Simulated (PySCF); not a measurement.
**What a change does: single-point calculation on H$_{2}$O**

System: H$_{2}$O.
Method of the first run: RKS PBE0-D4/def2-TZVPP, density fitting (PySCF 2.14.0).

The geometry comes from this level: PBE0-D4/def2-TZVP. Text and figures count atoms from 1; the logs count them from 0 in places.

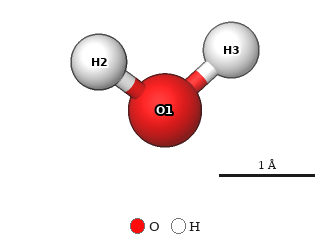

Fig. 1: The structure as given in the input (ball-and-stick view, seen at a tilt; atoms are numbered from 1 in the order of the input). Bond lengths as drawn: H–O 0.96 Å.

## The input, the first run
```python
import json, numpy as np
from pyscf import gto, scf, dft, mp, cc
EV, BOHR = 27.211386245988, 0.529177210903
mol = gto.M(atom="""
O 1.382611 0.279628 -1.084595
H 1.317716 1.057508 -0.526533
H 2.289995 -0.018472 -0.992191
""", basis="def2-tzvpp", charge=0, spin=0, max_memory=8670, verbose=0)
def mean_field(mol, dm=None):
    mf = dft.RKS(mol, xc="pbe0").density_fit()
    mf.conv_tol = 1e-9; mf.grids.level = 4
    mf.kernel(dm0=dm)
    if not mf.converged: mf = mf.newton().run(mf.mo_coeff, mf.mo_occ)
    assert mf.converged
    return mf
def d4(mol):
    from pyscf.dispersion.dftd4 import DFTD4Dispersion
    real = gto.M(atom=[(mol.atom_pure_symbol(i), mol.atom_coord(i)) for i in range(3)], unit='B', charge=mol.charge, spin=None, basis='def2-svp', verbose=0)
    r = DFTD4Dispersion(real, xc="pbe0", atm=True).get_dispersion(grad=True); return r["energy"], r["gradient"]
def energy_and_gradient(mol, dm=None):
    mf = mean_field(mol, dm); e, g = d4(mol)
    return mf, (mf.e_tot + e) * EV, (mf.nuc_grad_method().kernel()[:3] + g) * EV / BOHR
out = {}
mf = mean_field(mol); e = d4(mol)[0]
out.update(energy=(mf.e_tot + e) * EV, converged=True, dispersion=e * EV)
out['s2'] = mf.spin_square()[0]; out['nelec'] = mol.nelec
print(f"Total energy {out['energy']:.6f} eV, <S^2> {out['s2']:.4f}")
json.dump(out, open("out.json", "w"), default=float)
```

Command:
```bash
OMP_NUM_THREADS=4 python run.py
```

Hardware: 4 threads of Arm Neoverse V2, 23 GiB of memory available, shared host.

## Output (the first run)
```
Total energy -2078.432899 eV, <S^2> 0.0000
```

For the second run the input was changed thus:
```diff
-    mf = dft.RKS(mol, xc="pbe0").density_fit()
+    mf = dft.RKS(mol, xc="pbe").density_fit()
-    r = DFTD4Dispersion(real, xc="pbe0", atm=True).get_dispersion(grad=True); return r["energy"], r["gradient"]
+    r = DFTD4Dispersion(real, xc="pbe", atm=True).get_dispersion(grad=True); return r["energy"], r["gradient"]
```

How does the second run compare with the first run?

The total energies belong to different models, so their difference says nothing on which is more stable or more accurate. The functional changes from PBE0 to PBE.

## Output (the second run)
```
Total energy -2078.417117 eV, <S^2> 0.0000
```

## The two runs side by side

```tsv
quantity	the first run	the second run
outcome	converged	converged
total energy (hartree)	−76.381000	−76.380420
basis functions	59	59
wall time (shared host)	1 s	1.1 s
```
